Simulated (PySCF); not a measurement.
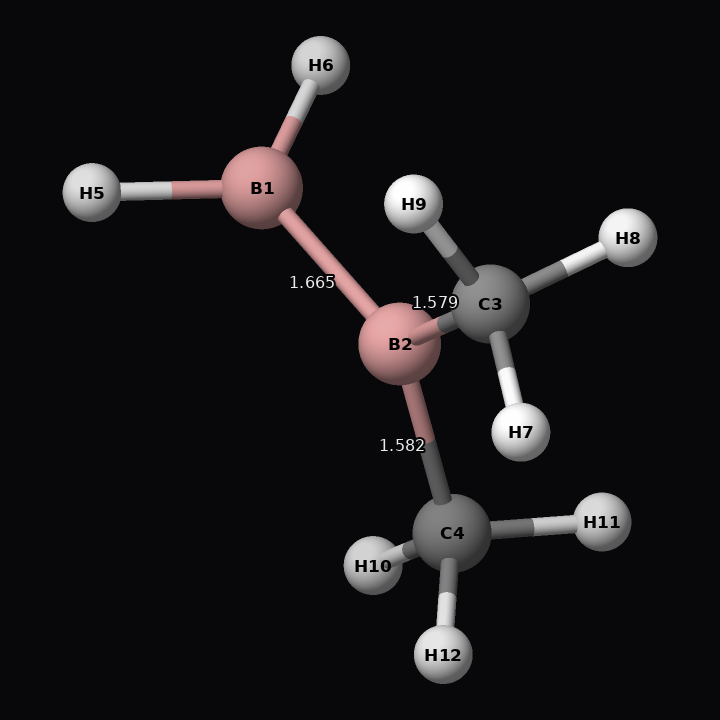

The numbers beside the sticks are distances in Å. Sticks don't show bond order. The geometry was computed by an optimisation with PBE0-D3(BJ)/def2-SVP. No frequency run is at hand to confirm it as a minimum.

**Which of the marked bonds are single, double, triple or aromatic?**

B1–B2 single; B2–C3 single; B2–C4 single.

**Write the SMILES.**

BB(C)C

The PBE0-D3(BJ)/def2-SVP geometry optimisation behind this (12 atoms in its input) needed 14 s of wall time on one thread of Arm Neoverse V1, with a peak memory of 0.4 GiB. The host was shared with other jobs.
